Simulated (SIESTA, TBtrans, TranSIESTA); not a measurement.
# Mo chain with an N atom bridging one bond (relaxed at zero bias, lead layers held): electron transport, part 6 of 6

Wanted: T(E) and the current-voltage curve of Mo chain with an N atom bridging one bond (relaxed at zero bias, lead layers held). The current runs along the third cell vector; the first and last atoms are layers of the leads.

SIESTA 5.4.2, TranSIESTA 5.4.2 and TBtrans 5.4.2; LDA, numerical atomic orbitals (DZP), PseudoDojo norm-conserving files converted to PSML; Green functions with half-infinite leads (the session's first sound run).

So far. Step 19 (The open system under bias, case bias reversed, bias …): The open region is not held to a fixed charge; it ends 0.048 electron over neutrality, which can shift levels. Step 20 (Transmission and current under bias, case bias …): The current is -79.0 μA for both spins, so I/V is 1.36 G0. TBtrans prints one spin, half of that.

## Step 23: The junction at zero bias: split = 0.1

This step: LDA, numerical atomic orbitals (DZP), PseudoDojo norm-conserving files converted to PSML; open system by non-equilibrium Green functions (TranSIESTA 5.4.2).

Changed here: split 0.1. The split norm shapes the second zeta. The electrode was run again at this level first.

Contents of DEV.fdf:

```
SystemLabel DEV
NumberOfAtoms 13
NumberOfSpecies 2
%block ChemicalSpeciesLabel
  1 42 Mo
  2 7 N
%endblock ChemicalSpeciesLabel
LatticeConstant 1.0 Ang
%block LatticeVectors
  9.000000 0.000000 0.000000
  0.000000 9.000000 0.000000
  0.000000 0.000000 27.200000
%endblock LatticeVectors
AtomicCoordinatesFormat Ang
%block AtomicCoordinatesAndAtomicSpecies
  4.500000 4.500000 1.125000 1
  4.500000 4.500000 3.375000 1
  4.500000 4.500000 5.625000 1
  4.500000 4.500000 7.875000 1
  4.254955 4.500002 9.896245 1
  4.499049 4.499999 12.540724 1
  6.069697 4.500001 13.600246 2
  4.499148 4.500001 14.662863 1
  4.255381 4.500001 17.303120 1
  4.500000 4.500000 19.325000 1
  4.500000 4.500000 21.575000 1
  4.500000 4.500000 23.825000 1
  4.500000 4.500000 26.075000 1
%endblock AtomicCoordinatesAndAtomicSpecies
XC.Functional LDA
XC.Authors PW92
PAO.BasisSize DZP
PAO.EnergyShift 0.01 Ry
PAO.SplitNorm 0.1
Mesh.Cutoff 300 Ry
ElectronicTemperature 300 K
Spin non-polarized
MaxSCFIterations 200
SCF.MustConverge true
SCF.DM.Tolerance 0.002
SCF.H.Tolerance 0.03 eV
TS.SCF.DM.Tolerance 0.0001
TS.SCF.H.Tolerance 2.205e-04 Ry
SCF.Mixer.Method Pulay
SCF.Mixer.Weight 0.1
SCF.Mixer.History 10
WriteMullikenPop 1
%block kgrid.MonkhorstPack
  1 0 0 0.0
  0 1 0 0.0
  0 0 6 0.0
%endblock kgrid.MonkhorstPack
%block TS.Elecs
  Left
  Right
%endblock TS.Elecs
%block TS.Elec.Left
  HS ELEC.TSHS
  DM-init bulk
  chemical-potential Left
  semi-inf-direction -A3
  electrode-position 1
  bulk true
  Eta 0.0001 eV
  Out-of-core true
  tbt.Out-of-core false
%endblock TS.Elec.Left
%block TS.Elec.Right
  HS ELEC.TSHS
  DM-init bulk
  chemical-potential Right
  semi-inf-direction +A3
  electrode-position end -1
  bulk true
  Eta 0.0001 eV
  Out-of-core true
  tbt.Out-of-core false
%endblock TS.Elec.Right
%block TS.ChemPots
  Left
  Right
%endblock TS.ChemPots
%block TS.ChemPot.Left
  mu V/2
  contour.eq
    begin
      C-Left
      T-Left
    end
%endblock TS.ChemPot.Left
%block TS.Contour.C-Left
  part circle
  from -80.0 eV + V/2 to -10 kT + V/2
  points 40
  method g-legendre
%endblock TS.Contour.C-Left
%block TS.Contour.T-Left
  part tail
  from prev to inf
  points 10
  method g-fermi
%endblock TS.Contour.T-Left
%block TS.ChemPot.Right
  mu -V/2
  contour.eq
    begin
      C-Right
      T-Right
    end
%endblock TS.ChemPot.Right
%block TS.Contour.C-Right
  part circle
  from -80.0 eV - V/2 to -10 kT - V/2
  points 40
  method g-legendre
%endblock TS.Contour.C-Right
%block TS.Contour.T-Right
  part tail
  from prev to inf
  points 10
  method g-fermi
%endblock TS.Contour.T-Right
TS.Elecs.Neglect.Principal true
TS.Contours.Eq.Pole 2.5 eV
%block TS.Contours.nEq
  neq
%endblock TS.Contours.nEq
%block TS.Contour.nEq.neq
  part line
  from -|V|/2 - 5 kT to |V|/2 + 5 kT
  delta 0.02 eV
  method mid-rule
%endblock TS.Contour.nEq.neq
SaveElectrostaticPotential true
DM.UseSaveDM true
SolutionMethod transiesta
TS.Voltage 0 eV
TS.SCF.dQ.Converge false
TS.Contours.nEq.Eta 0.005 eV
```

On the command line:

```
OMP_NUM_THREADS=1 mpirun -n 4 siesta DEV.fdf > main.v0.scf0.out
```

The program printed:

```text
[...]
initatomlists: Number of atoms, orbitals, and projectors:     13   241   224
siesta: k-grid: Number of k-points = 4
ts: Voltage                                         =    0.0000 Volts
Attempting to read DM, EDM from TSDE file... Failed...
Attempting to read DM from file... Failed...
InitMesh: MESH = 96 x 96 x 288 = 2654208
[...]
iscf     Eharris(eV)        E_KS(eV)     FreeEng(eV)     dDmax    Ef(eV) dHmax(eV)
[...]
ts-scf:   14   -29927.677328   -29927.602252   -29927.602252  0.005419 -4.095811  0.005707
[...]
ts-q:    60.201    54.896     0.973    54.896     0.972  0.419E-01
ts-scf:   17   -29927.634919   -29927.634357   -29927.634357  0.000034 -4.095811  0.002078
[...]
SCF Convergence by DM+H criterion
max |DM_out - DM_in|         :     0.0000344493
max |H_out - H_in|      (eV) :     0.0020776884
     Q(TS) - Q(dev)          :     0.0419229302
SCF cycle converged after 17 iterations
Total charge                  [Q]  :    173.04192
Excess charge                [dQ]  :  4.19229E-02
siesta:         Total =  -23185.198413
siesta:         Fermi =      -4.095811
dhscf: Vacuum level (max, mean) =    0.481585   -0.017243 eV
Job completed
```

Wall time 23 s (4 MPI ranks of Arm Neoverse V1, shared host); peak memory 1.1 GiB.

This step gave:

```yaml
excess_charge_of_the_open_region: 0.0419 e
```

The open region is not held to a fixed charge; it ends 0.042 electron over neutrality, which can shift levels. The largest force on an atom between the electrode layers and over 3 Å from them is 0.48 eV/Å.

## Step 24: Transmission at zero bias: split = 0.1

This step: LDA, numerical atomic orbitals (DZP), PseudoDojo norm-conserving files converted to PSML; open system by non-equilibrium Green functions (TBtrans 5.4.2).

Contents of TBT.fdf:

```
TS.Voltage 0 eV
%block TBT.k
  1 0 0 0.0
  0 1 0 0.0
  0 0 1 0.0
%endblock TBT.k
%block TBT.Contour.line
  from -2.0125 eV to 2.0125 eV
  delta 0.025 eV
  method mid-rule
%endblock TBT.Contour.line
TBT.T.Bulk true
TBT.DOS.Gf true
TBT.T.Eig 3
TBT.Elecs.Eta 0.0001 eV
TBT.DOS.A true
TBT.Current.Orb true
%include DEV.fdf
```

On the command line:

```
OMP_NUM_THREADS=1 mpirun -n 4 tbtrans TBT.fdf > main.v0.tbt0.out
```

The program printed:

```text
[set-up: chosen lines alone; mixer, timer, moment and ruler lines and repeats of a warning are left out throughout]
                           *  WELCOME TO TBtrans  *
reinit: Reading from file TBT.fdf
reinit: System Label: DEV
tbt: Number of transport k-points = 1
tbt: Electronic temperature (reference)             =  300.0000 K
tbt: No applied bias
tbt:           >> Electrodes <<
tbt: >> Left
tbt:   Chemical shift                               =    0.000000 eV
tbt:   Electronic temperature                       =  300.000000 K
[...]
tbt:   Chemical shift                               =    0.000000 eV
tbt:   Electronic temperature                       =  300.000000 K
tbt:   Electrode self-energy imaginary Eta          =  0.1000E-03 eV
ts:              >> TBtrans contour <<
 Left principal cell is perfect!
 Right principal cell is perfect!
Region (5): [A]-device
  [ 5 -- 9 ]
  [ 1 -- 4 ]
  [ 5 -- 9 ]
  [ 10 -- 13 ]
  [ 5 -- 9 ]
Region (2): [TRI] device region
tbt: [memory] sum of electrode and sparse: 1.232 MB
tbt: Estimated file size of DEV.TBT.nc: 4.618 MB
[...]
Currents (ensure entire Fermi function window):
Left -> Right, V [V] / I [A]:  0.00000     V /  0.00000     A
Left -> Right, V [V] / P [W]:  0.00000     V /  0.00000     W
```

Wall time 2.9 s (4 MPI ranks); peak memory 0.22 GiB.

This step gave:

| Item | Value |
| --- | --- |
| transmission at the Fermi level | 1.470 |
| conductance | 1.508 G₀ |
| thermopower | -17.79 μV/K |

One spin. Transmission against energy, zero at the Fermi level:

| energy (eV) | transmission |
| --- | --- |
| -2.000 | 0.738 |
| -1.800 | 0.406 |
| -1.600 | 0.149 |
| -1.400 | 1.18 |
| -1.200 | 1.12 |
| -1.050 | 1.43 |
| -1.000 | 1.24 |
| -0.800 | 2.76 |
| -0.600 | 1.11 |
| -0.400 | 1.07 |
| -0.200 | 1.15 |
| 0.000 | 1.47 |
| 0.150 | 2.24 |
| 0.200 | 2.00 |
| 0.400 | 1.90 |
| 0.600 | 2.60 |
| 0.725 | 2.95 |
| 0.800 | 2.83 |
| 1.000 | 2.26 |
| 1.200 | 1.65 |
| 1.400 | 2.33 |
| 1.600 | 1.20 |
| 1.800 | 0.852 |
| 2.000 | 0.711 |

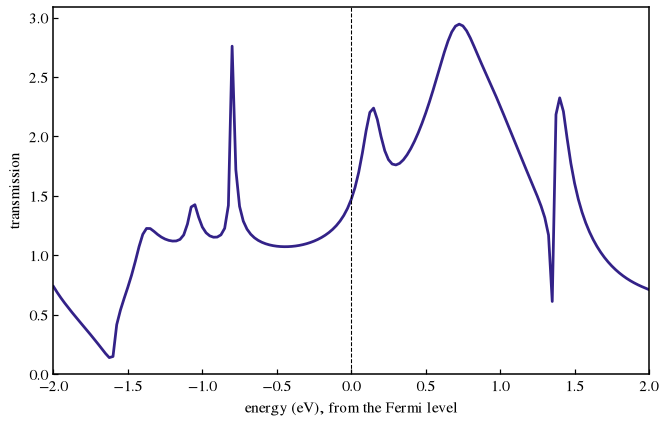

Transmission against energy.

The conductance is 1.51 G0, 0.59 % over that of the case first run. The largest eigenchannels at the Fermi level pass 0.81, 0.39 and 0.18; of T(E_F) = 1.47, 0.095 runs in channels that were not listed. By hand: Mott's formula S = −(π²k²T/3e) d ln T/dE has the factor 7.33 µV/K × eV at 300 K; T(−0.05 eV) = 1.336 and T(+0.05 eV) = 1.698 give a slope of 2.40 per eV and S ≈ -17.6 µV/K, against -17.8 from the full integral.

## Step 25: The I-V curve, case split 0.1

This step: LDA, numerical atomic orbitals (DZP), PseudoDojo norm-conserving files converted to PSML; open system by non-equilibrium Green functions (SIESTA post-processed).

The current through one cell, both spins by bias:

| bias (V) | self-consistent (μA) | from the zero-bias transmission (μA) |
| --- | --- | --- |
| 0.000 | 0 | 0 |
| 0.250 | 28.1 | 30.4 |
| 0.500 | 53.8 | 61.2 |

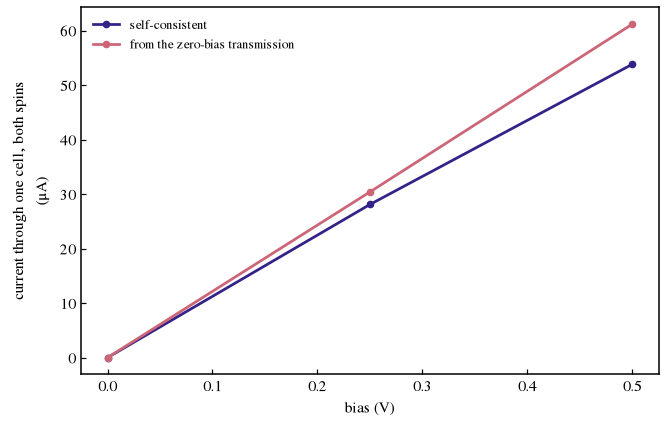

Current through one cell, both spins against bias.

## Step 26: What came out

| Item | Value |
| --- | --- |
| conductance, first run | 1.50 G₀ |
| conductance, split 0.1 | 1.51 G₀ |
| largest force component left on a free atom in the relaxation shown, at its settings | 0.0416 eV/Å |
| current at 1.5 V, first run | 158 μA |
| current at -0.75 V, bias reversed | -79.0 μA |
| current at 0.5 V, split 0.1 | 53.8 μA |

In words: The junction conducts 1.50 G0 at zero bias and carries 158 μA at 1.5 V. At ±0.75 V the two polarities carry the same current, as the symmetry of the junction demands. In the case first run the junction passes 25 % of what the lead's channels allow. At 1.5 V the self-consistent current is 0.82 times what the zero-bias transmission gives. No spin polarisation was allowed, although thin structures of Mo can carry moments. The leads are evenly spaced chains of single atoms, an idealisation: real ones can dimerise or buckle, and some carry moments. Of the session's 35 records, 12 are not shown: repeated electrode runs and relaxations, cycles of the same form as earlier ones, some side tests of settings, or summaries that rest on unsound runs.

[Logs are printed without paths, hosts, clocks, repeated set-up lines and the standing remarks that a program may print on its own settings, such as how far it seeks lower states.]

[Hosts, paths, dates, database ids (printed as entryN), source tags and the programs' standing remarks are cut or masked in the printed files.]

[The hand estimate by Mott's formula is printed only where it lies within 25 % of the full integral.]
